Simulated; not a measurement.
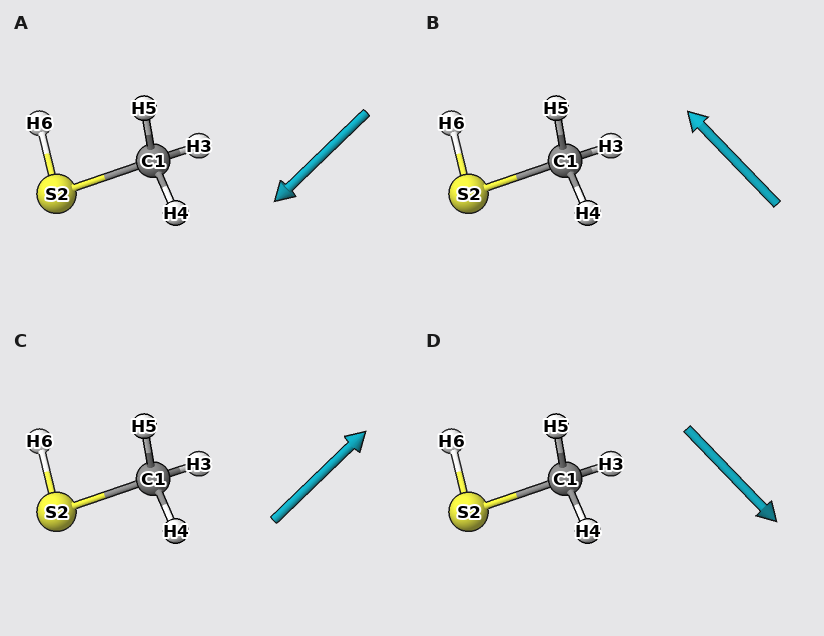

The same molecule four times, each with an arrow. The geometry was computed by an optimisation with PBE0-D4/def2-TZVP. No frequency run is at hand to confirm it as a minimum. Properties computed with RKS PBE0-D4/def2-TZVP.

**Which arrow points along the dipole moment, from the negative to the positive end?**

C. The dipole moment is 1.60 D; it points from the side of S2 to the side of H3, H5 (the outermost atoms at the two ends).

Time and hardware: the PBE0-D4/def2-TZVP relaxation behind this (6 atoms in its input) took 1.6 s of wall time on 4 threads of AMD EPYC 9R45. The host was shared, so the time is rough. The program was a development build.
